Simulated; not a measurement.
## Single-point calculation of P2H2

P2H2, SMILES P#P.[H][H], computed with B3LYP/6-31G*, RKS, dispersion D4.

The geometry comes from this level: GFN2-xTB.

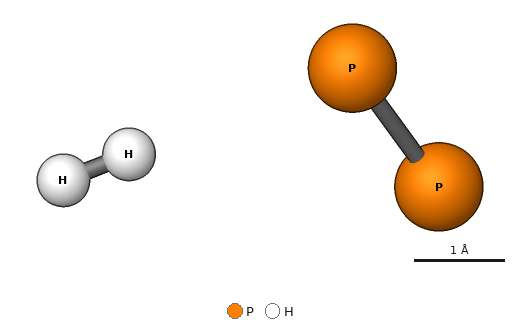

*The structure as given in the input (ball-and-stick view, seen at a tilt).*

Bond lengths as drawn: H–H 0.79 Å and P–P 1.92 Å.

### The input
```yaml
crystal:
  periodic: [false, false, false]
  atoms:
    - {symbol: P, position_ang: [-0.066250, -1.394070, -0.601450]}
    - {symbol: P, position_ang: [0.157820, -1.923740, 1.232350]}
    - {symbol: H, position_ang: [-0.028130, 2.050900, -0.287820]}
    - {symbol: H, position_ang: [-0.063430, 1.266910, -0.343080]}
basis:
  gaussian:
    orbitals: "6-31G*"
total_charge: 0
magnetization:
  spin_polarized: false
hamiltonian:
  xc: {name: B3LYP}
  dispersion: d4
```

Run on 1 thread of Intel Xeon @ 2.70GHz, 189 GiB of memory available, shared host.

Launch command:
```bash
dft run molecule.yaml --threads 1 --pin off --max-ram 2610MiB --events-out events.jsonl --progress --plain --runs-dir runs
```

### Output
```
Functional definition: B3LYP
  name "B3LYP"
  parameter a0 = 0.2
  parameter ax = 0.72
  parameter ac = 0.81
  exchange = (1 - a0 - ax)*slater_x + ax*b88_x + a0*exact_x
  correlation = (1 - ac)*vwn_rpa_c + ac*lyp_c
396 factors; integrals over basis functions are off by at most 1.2e-3 eV
mean field evaluation 1: about -18608.3242 eV, gradient 1.2e1 eV
mean field evaluation 2: about -18608.5504 eV, gradient 8.7e0 eV
mean field evaluation 4: about -18608.7957 eV, gradient 2.0e0 eV
mean field evaluation 8: about -18608.8079 eV, gradient 5.4e-3 eV
mean field -18608.80794436 eV, -683.8610784520 hartree, gradient 6.0e-5 eV, S^2 0.000000; 0 other end points of the search recorded, 0 dependent functions left out
reference -18608.80813371 eV, -683.8610854105 hartree; 16, 16 occupied and 26, 26 virtual orbitals, 396 factors
Total energy: -18608.92010103 eV, -683.8652001338 hartree
```

### Key numbers

```csv
quantity,value
outcome,converged
total energy,−683.865200 hartree
SCF energy,−683.861085 hartree
dispersion energy,−0.004115 hartree
basis functions,42
SCF solution under orbital rotations,stable
wall time,0.97 s
peak memory,0.09 GiB
```
